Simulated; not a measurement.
Input of the run:

```
crystal:
  lattice:
    - [1.7328276958, -5.1851765262, 0.0]
    - [1.7328276958, 5.1851765262, 0.0]
    - [0.0, 0.0, 4.8837885136]
  atoms:
    - { symbol: P, position: [0.6666523818, 0.3333476182, 0.7501020161] }
    - { symbol: P, position: [0.6666523818, 0.3333476182, 0.2498979839] }
    - { symbol: P, position: [0.0, 0.0, 0.2502045054] }
    - { symbol: P, position: [0.0, 0.0, 0.7497954946] }
    - { symbol: P, position: [0.3333476182, 0.6666523818, 0.2498979839] }
    - { symbol: P, position: [0.3333476182, 0.6666523818, 0.7501020161] }
basis:
  ecutwfc: 420
kpoints:
  mp_grid: { grid: [12, 12, 8] }
  band_path:
    path:
      - [[0.0, 0.0, 0.0], [-0.5, 0.5, 0.0], [-0.27792053, 0.72207947, 0.0]]
      - [[0.27792053, 0.27792053, 0.0], [0.0, 0.0, 0.0], [0.0, 0.0, 0.5], [0.27792053, 0.27792053, 0.5]]
      - [[-0.27792053, 0.72207947, 0.5], [-0.5, 0.5, 0.5], [-0.5, 0.5, 0.0]]
      - [[0.0, 0.0, 0.0], [0.0, 0.5, 0.0], [0.0, 0.5, 0.5], [0.0, 0.0, 0.5], [-0.5, 0.5, 0.5]]
    npoints: 14
hamiltonian:
  xc: pbe
scf:
  occupations: { method: gaussian, width: 0.1 }
  n_extra_bands: 15
output:
  forces: true
  stress: true
  eigenvalues: true
  populations: true
  dos: { projected: true, de: 0.02, nscf_kmesh: { grid: [15, 15, 10] } }
  bader: true
  write_density: true
  write_potential: true
  elf: true
  volumetric_format: npy
```

Run as:
```bash
dft run input.yaml --threads 1 --pin off --max-ram 2560MiB --backend cpu --events-out ev --progress --plain --runs-dir out
```

Predict the main features of the band structure and density of states. The path is Γ–Y–C0|Σ0–Γ–Z–A0|E0–T–Y|Γ–S–R–Z–T.

A metal: 6 bands cross the Fermi level along this path. Bands cross the Fermi level on every line of the path. At T the nearest levels lie 2.09 eV below and 0.76 eV above the Fermi level. The density of states at the Fermi level is about 2 per eV and cell (mean within 0.25 eV), or 0.33 per atom.

The structure is an invented one, so it need not be a known or stable phase.

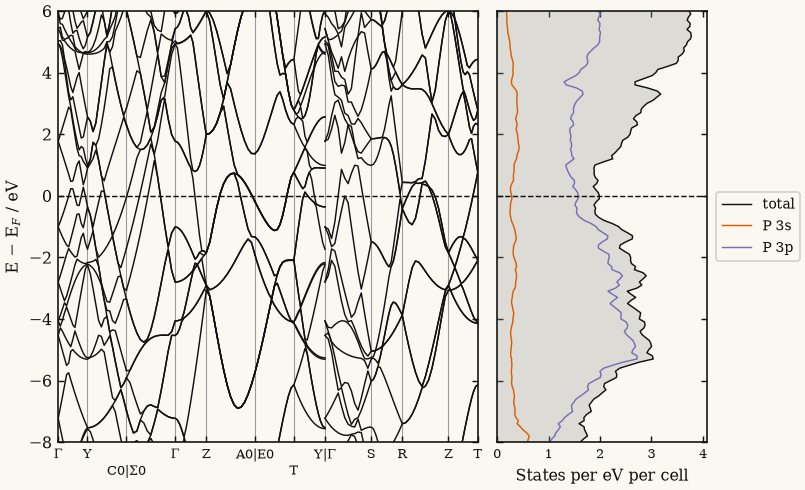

Band structure and density of states. Energies are counted from the Fermi level. The partial curves are projected on Löwdin-orthogonalised atomic shells; they sum to less than the total at higher energies, where shells without a projector contribute.

The PBE single point behind this (6 atoms in its input) took 91 s (wall time) on one thread of Arm Neoverse V2, with a peak memory of 0.83 GiB. The host was shared, and the program was a development build.
